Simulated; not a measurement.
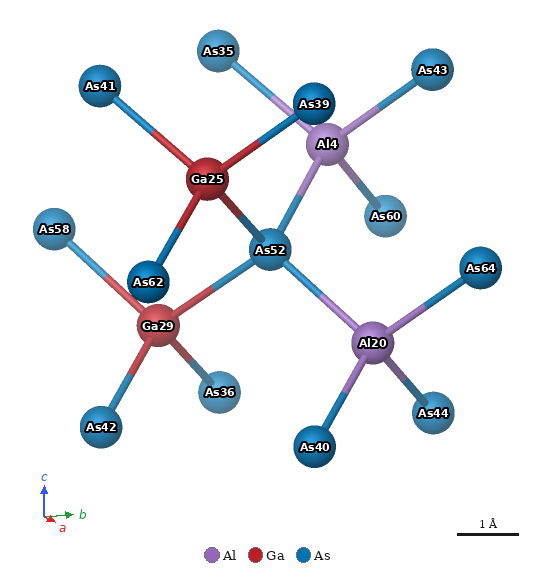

Starting structure of solid Al20Ga12As32 (a generated structure, set up in P1). A ball-and-stick model of the atoms within 4.2 Å of the atom that moves most (axes of the cell of the calculation), seen slightly off an axis.

These are results of DFT, PBEsol, PAW, plane waves, not measurements.

Settings: plane-wave cutoff 420 eV; k-point mesh 1 × 1 × 1; mesh shifted by (0.25, 0.25, 0.25); no spin polarisation; cell relaxed at fixed shape; force threshold 0.03 eV/Å; at most 80 steps.

```xyz
64
Lattice="11.3375 0.0000 0.0000 0.0000 11.3375 0.0000 0.0000 0.0000 11.3375" Properties=species:S:1:pos:R:3 pbc="T T T"
Al    0.0042    0.0205   11.3339
Al    5.6834    0.0155    5.6826
Al    5.6777    5.6911    5.6641
Al    2.8568    8.5178    0.0440
Al    2.8576    8.5399    5.6708
Al    8.5463    2.8359    0.0210
Al    8.5281    2.8327    5.6403
Al    8.5252    8.4960    5.6679
Al    2.8763   11.3271    2.8630
Al    2.8428    0.0078    8.5166
Al    2.8128    5.6972    2.8177
Al    8.4894   11.3121    2.8717
Al    8.5258    0.0064    8.5216
Al    8.5308    5.6664    8.5253
Al    0.0012    2.8144    8.4864
Al   11.3239    8.5321    2.8376
Al    0.0045    8.4882    8.4964
Al    5.6609    2.8274    2.8241
Al    5.6644    2.8283    8.4756
Al    5.6621    8.4921    8.5092
Ga   11.3161   11.3156    5.6933
Ga   11.3328    5.6193   11.3203
Ga   11.3345    5.6953    5.6787
Ga    5.6344   11.3312   11.3114
Ga    5.6887    5.6587    0.0253
Ga    2.8324    2.8579   11.3228
Ga    2.8348    2.8084    5.6539
Ga    8.5161    8.4669    0.0148
Ga    2.8085    5.6433    8.4879
Ga    8.4897    5.6572    2.8356
Ga    0.0025    2.8518    2.8322
Ga    5.6913    8.5343    2.8129
As    1.4097    1.4580    1.4400
As    1.4007    1.4189    7.0689
As    1.3862    7.0743    1.4359
As    1.3960    7.0922    7.0951
As    7.1219    1.4014    1.4302
As    7.1088    1.4164    7.0747
As    7.0666    7.0895    1.4285
As    7.0865    7.0914    7.0638
As    4.2371    4.2374    1.4134
As    4.2379    4.2569    7.0761
As    4.2652    9.9116    1.4428
As    4.2375    9.9339    7.0634
As    9.9226    4.2401    1.4277
As    9.9368    4.2330    7.0918
As    9.8909    9.9049    1.4264
As    9.8995    9.9449    7.0874
As    4.2346    1.3970    4.2607
As    4.2564    1.3874    9.9118
As    4.2322    7.1220    4.2519
As    4.2719    7.1383    9.9104
As    9.9202    1.4140    4.2153
As    9.9378    1.4163    9.9410
As    9.9303    7.0714    4.2421
As    9.9383    7.0875    9.9507
As    1.4053    4.2788    4.2614
As    1.4321    4.2581    9.9414
As    1.3933    9.9094    4.2411
As    1.3902    9.9301    9.9030
As    7.0926    4.2496    4.2533
As    7.1083    4.2454    9.9317
As    7.1140    9.8998    4.2302
As    7.0929    9.9254    9.9136
```

**What does the optimiser find from here?**

The atom that moves furthest relative to the cell is As52 (0.059 Å along [−1 −3 1]). Largest moves by element: As 0.059 Å, Ga 0.055 Å, Al 0.053 Å. The volume changes by +0.1 %, with a = b = c 11.337 → 11.341 Å (0.0 %). Among the contacts that change: Ga29–As52 2.530 → 2.455 Å, Al4–As60 2.516 → 2.456 Å, Al20–As52 2.394 → 2.454 Å, Ga25–As52 2.511 → 2.453 Å. Bond angles that change, for instance: As52–Al4–As60 107.3° → 109.8°, Al4–As52–Al20 111.5° → 109.4°. The space group stays P1 (No. 1). Over 3 geometry steps the energy falls by 5.4 meV per atom. Largest force component: 0.71 eV/Å at the start, 0.013 eV/Å at the end. The pressure goes from 0.10 to −0.03 GPa.

After the run, drawn alike:

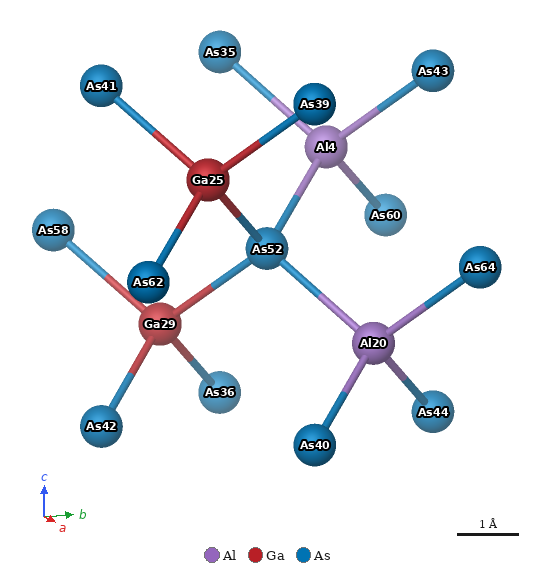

Cost: the run behind this (64 atoms in its input) needed 7.1 s of wall time on one NVIDIA GB300 GPU, with 8 threads of Arm Neoverse V2. The command was `dft run in.yaml --threads 8 --pin off --max-ram 118750MiB --runs-dir r --events-out ev --progress --plain --backend cuda --devices 0,`. The host was shared, and the program was a development build.
